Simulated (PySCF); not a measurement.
## Excited-state calculation of C$_{6}$H$_{18}$Al$_{2}$O$_{2}$

- system: C$_{6}$H$_{18}$Al$_{2}$O$_{2}$
- method: TDDFT B3LYP/def2-SVPD, vertical, gas phase, core orbitals frozen in the response (PySCF 2.14.0)

The geometry comes from this level: PBE0-D3(BJ)/def2-SVP. It belongs to a series of runs on one base structure; here: bridge OMe.

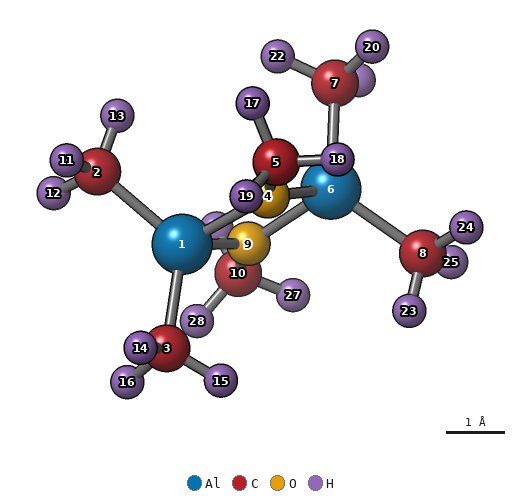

**Figure 1.** The structure as given in the input (ball-and-stick view, seen at a tilt; atoms are numbered from 1 in the order of the input). Sticks mark near contacts. Bond lengths as drawn: Al–C 1.96 Å, Al–O 1.87 Å, C–H 1.10 Å and C–O 1.40 Å.

Results in brief

```csv
quantity,value
outcome,converged
total energy,−874.617853 hartree
HOMO,−6.83 eV
LUMO,−0.41 eV
dipole moment,0.08 D
mean polarisability,129.80 a.u.
lowest singlet excitation,5.73 eV
hardware,"2 CPU threads, shared host"
wall time,90 s (CPU time 3.3 min)
peak memory,2.1 GiB
```

Input
```
{"job": {"kind": "uv", "xc": "B3LYP", "basis": "def2-SVPD", "ip": false, "nstates": 15}, "charge": 0, "multiplicity": 1}
Al    -0.415464    -0.700030    -1.178855
C     -1.626116     0.302622    -2.350446
C      0.183319    -2.517217    -1.602277
O     -0.909610    -0.511236     0.614855
C     -2.080624    -0.920930     1.273291
Al     0.430588     0.657575     1.191791
C     -0.278685     2.468142     1.445413
C      1.644106    -0.179165     2.483710
O      0.993193     0.365873    -0.566682
C      2.123870     0.853009    -1.242006
H     -2.583695    -0.223638    -2.506881
H     -1.194246     0.459756    -3.354007
H     -1.863267     1.297890    -1.938514
H     -0.665079    -3.215462    -1.706746
H      0.848761    -2.924103    -0.822911
H      0.733471    -2.558589    -2.558287
H     -2.900485    -0.200180     1.114579
H     -1.899730    -1.012199     2.356187
H     -2.404783    -1.906733     0.903023
H     -0.868565     2.553710     2.374528
H      0.523741     3.222231     1.519425
H     -0.935747     2.771342     0.612980
H      1.927353    -1.200912     2.180791
H      1.192197    -0.249391     3.488264
H      2.577371     0.397138     2.607262
H      1.942755     1.865731    -1.639512
H      2.990625     0.892102    -0.562510
H      2.384766     0.189643    -2.081934
```

The first line tells a small driver script what to run in PySCF; the rest is the geometry in Å.

Launch command:
```bash
OMP_NUM_THREADS=2 python <driver script> task.json out
```

Log
```
coarse grid: 23096 points
cycle   1  E = -874.1918956368  dE =  4.512e-01  |g| = 1.126e+00  |ddm| = 1.990e+01
cycle   2  E = -873.8580845962  dE =  3.338e-01  |g| = 1.685e+00  |ddm| = 5.088e+00
cycle   3  E = -874.4612353826  dE = -6.032e-01  |g| = 2.084e-01  |ddm| = 3.009e+00
cycle   4  E = -874.4700694465  dE = -8.834e-03  |g| = 5.762e-02  |ddm| = 3.774e-01
cycle   5  E = -874.4708683436  dE = -7.989e-04  |g| = 8.563e-03  |ddm| = 1.862e-01
cycle   6  E = -874.4708891150  dE = -2.077e-05  |g| = 2.217e-03  |ddm| = 4.463e-02
cycle   7  E = -874.4708903123  dE = -1.197e-06  |g| = 3.801e-04  |ddm| = 8.066e-03
final grid: 210144 points
cycle   8  E = -874.6178379934  dE = -6.154e-05  |g| = 7.682e-03  |ddm| = 3.682e-01
cycle   9  E = -874.6178300147  dE =  7.979e-06  |g| = 9.515e-03  |ddm| = 3.745e-02
cycle  10  E = -874.6178532810  dE = -2.327e-05  |g| = 6.692e-04  |ddm| = 1.854e-02
cycle  11  E = -874.6178533567  dE = -7.569e-08  |g| = 3.173e-04  |ddm| = 1.503e-03
cycle  12  E = -874.6178533753  dE = -1.862e-08  |g| = 5.392e-05  |ddm| = 4.894e-04
cycle  13  E = -874.6178533759  dE = -5.539e-10  |g| = 2.099e-05  |ddm| = 1.592e-04
```

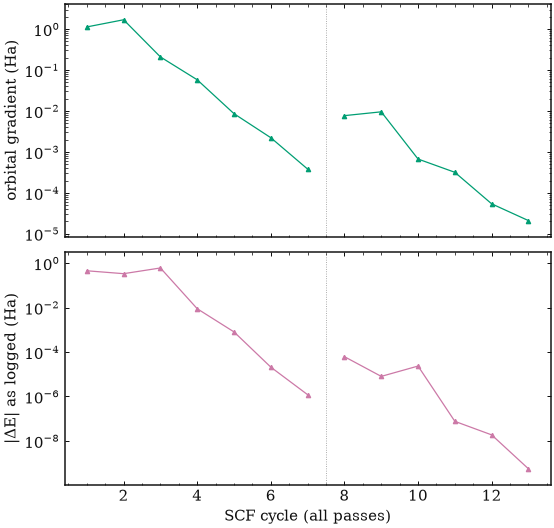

**Figure 2.** Convergence of the self-consistent field: orbital gradient and size of the energy change against the SCF cycle. The dotted line marks the change from a coarse to the final integration grid. The first 7 cycles use a coarse grid, the final grid takes over at cycle 8, and the field converges after 13 cycles in all.

```
converged SCF energy = -874.6178533759

Static polarisability (au): isotropic 129.799, principal 125.466 131.783 132.148

Singlet excitations
state   eV       nm        f      main configurations
  1   5.7341    216.2   0.07175   H->L 0.98
  2   6.0128    206.2   0.00053   H-1->L 0.88, H->L+2 0.12
  3   6.2038    199.9   0.00001   H->L+1 0.94
  4   6.4501    192.2   0.00001   H->L+2 0.87, H-1->L 0.12
  5   6.5193    190.2   0.00003   H-1->L+1 0.92
  6   6.7285    184.3   0.06325   H-1->L+2 0.95
  7   6.8822    180.2   0.04424   H-2->L 0.90
  8   6.9651    178.0   0.00026   H->L+3 0.95
  9   7.1717    172.9   0.05699   H->L+4 0.93
 10   7.1822    172.6   0.00444   H->L+5 0.87
 11   7.2443    171.1   0.00002   H-3->L 0.93
 12   7.2744    170.4   0.02354   H-1->L+3 0.78, H->L+7 0.10, H-2->L 0.08
 13   7.4193    167.1   0.00003   H-2->L+1 0.84, H->L+6 0.09
 14   7.4372    166.7   0.00019   H->L+6 0.64, H-1->L+5 0.13, H-2->L+1 0.10
 15   7.4937    165.5   0.00000   H-1->L+4 0.96

Triplet excitations (Tamm-Dancoff, eV): 5.6037 5.8573 6.1043 6.3988
```

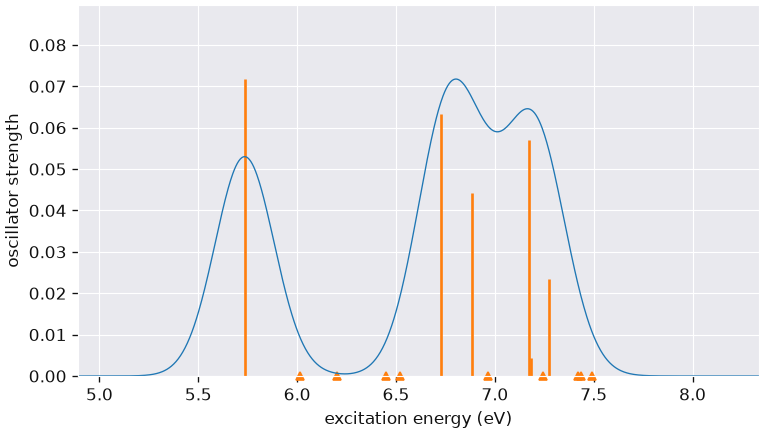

**Figure 3.** Computed excitations as sticks (degenerate states added up, dark ones marked on the axis), with a Gaussian envelope of 0.35 eV full width at half maximum, scaled to the tallest. Of the 15 states the lowest lies at 5.73 eV (f = 0.072); the strongest line is at 5.73 eV, or 216 nm (f = 0.072).

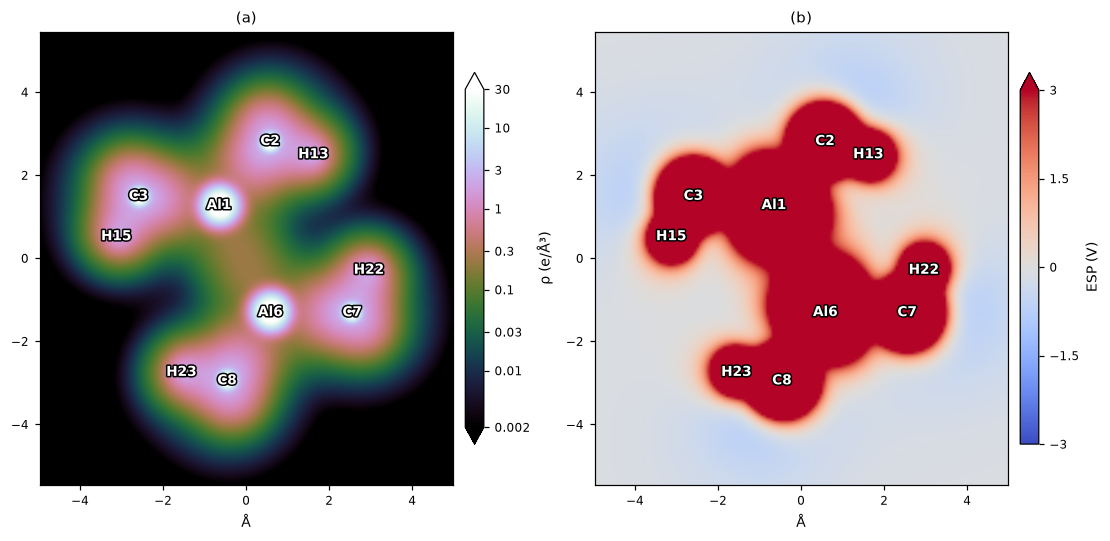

**Figure 4.** (a) electron density; (b) molecular electrostatic potential on the plane of atoms Al1, C2 and H13. Atoms in the plane: Al, C and H.

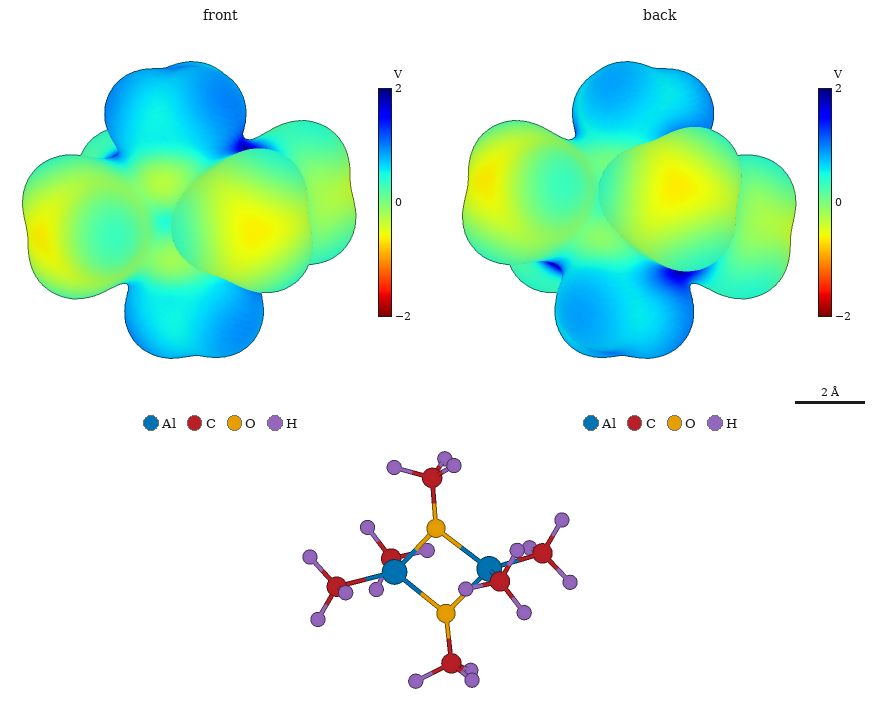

**Figure 5.** The molecular electrostatic potential painted on the density surface at 0.002 e/bohr³, seen at a tilt and from behind; the colour scale runs from red (negative) to blue (positive). The bare structure is drawn below in the same view. Its dipole moment is 0.08 D.

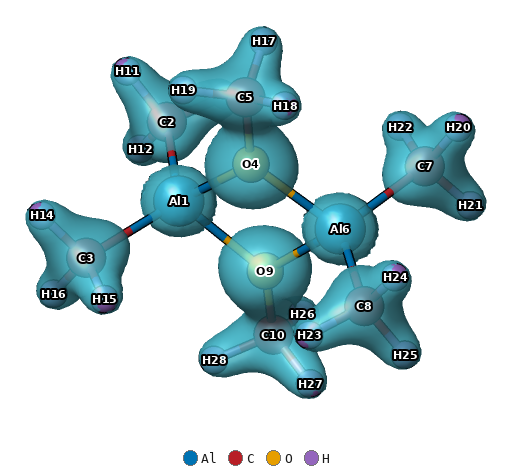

**Figure 6.** Isosurface of the total electron density at 1 e/Å³ (cyan), seen at a tilt. At this value the surface falls into eight separate pieces. It is pinched off along the Al–O (1.87 Å) and C–Al (1.96 Å) contacts. On the grid the lowest density along these lines, outside the cores, is 1.7 e/Å³ (C–O, 1.40 Å), 0.47 e/Å³ (Al–O, 1.87 Å), 0.61 e/Å³ (C–Al, 1.96 Å) and 1.9 e/Å³ (C–H, 1.10 Å).

Hardware: 2 threads of Intel Xeon 6975P-C. The machine was shared with other jobs.
